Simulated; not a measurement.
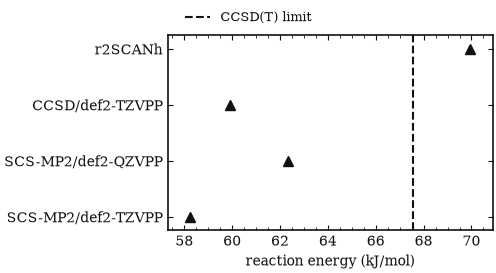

Electronic reaction energy of CdH₂SO ([OH][Cd][SH]) + SiH₄O (O[SiH3]) → CdSiH₄O₂ ([OH][Cd][O][SiH3]) + H₂S (S) (SMILES in brackets) at several levels (functionals in def2-TZVPP unless a basis is named), isolated molecules at PBE0-D4 triple-zeta geometries, minima by their frequencies, no zero-point or thermal terms. The line is frozen-core CCSD(T) at the basis limit (MP2 extrapolated from triple and quadruple zeta, plus CCSD(T) less MP2 in a smaller set). The distance of CCSD/def2-TZVPP, SCS-MP2/def2-QZVPP and SCS-MP2/def2-TZVPP to the limit includes basis error. Core potentials past Kr. The limit lies 8.2 kJ/mol from CCSD(T)/def2-TZVPP, so the line itself is uncertain by a part of that.

What do zero-point energy and temperature add?

Zero-point change −8.4 kJ/mol; at 298.15 K and 1 bar the CCSD(T) limit plus thermal terms gives an enthalpy of reaction of 61.3 and a free energy of 59.1 kJ/mol (harmonic PBE0-D4 modes, ideal gas).

What range do the values span, the line included?

From 58.2 kJ/mol (SCS-MP2/def2-TZVPP) to 69.9 kJ/mol (r2SCANh).

Caveats: outer-core shells are correlated without core-valence functions, which makes the correlated values less sure; one conformer of each flexible molecule.
